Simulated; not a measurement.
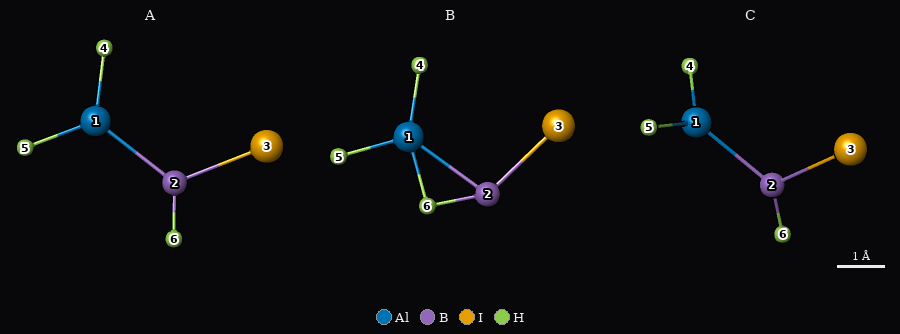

3 geometries from one relaxation of AlBH3I, in shuffled order. The picture is a ball-and-stick view, seen face on.

The run was meant to prepare an end point of a later path (hydrogen shift) calculation, from a guessed geometry; whether the relaxed structure still is that end point isn't judged here.

Computed with UKS PBE0-D4/def2-SVP. (collinear spin; force threshold 0.02 eV/Å; at most 50 steps)

> Put them in the order of the run, from the start to the converged end.

B, A, C. They are steps 0, 8, 20, at +3.609 eV, +0.121 eV relative to the last. Over 19 accepted moves (20 points after the start) the energy falls by 3.609 eV. Largest force component: 2.4 eV/Å at the start, 0.013 eV/Å at the end. The line search rejected the trial step at point 16 of the run, counted from 0. The atom that moves furthest after the best rigid fit is H6 (1.58 Å). Largest moves by element: H 1.58 Å, I 1.08 Å, B 0.48 Å, Al 0.41 Å. Among the contacts that change: Al1–H6 1.540 → 3.102 Å, B2–H6 1.312 → 1.205 Å, Al1–H4 1.563 → 1.593 Å, B2–I3 2.115 → 2.141 Å. Bonds break: Al1–H6 (1.54 → 3.10 Å). Among the angles between lasting bonds that change: Al1–B2–H6 47.4° → 136.9°, I3–B2–H6 147.2° → 113.2°, Al1–B2–I3 99.8° → 109.9°. Among other motions, groups turn about Al1–B2 by about 90°. The run took 25 s on 2 threads of AMD EPYC 9R45 96-Core Processor (Zen 5), with other jobs on the host, peak memory 0.27 GiB.
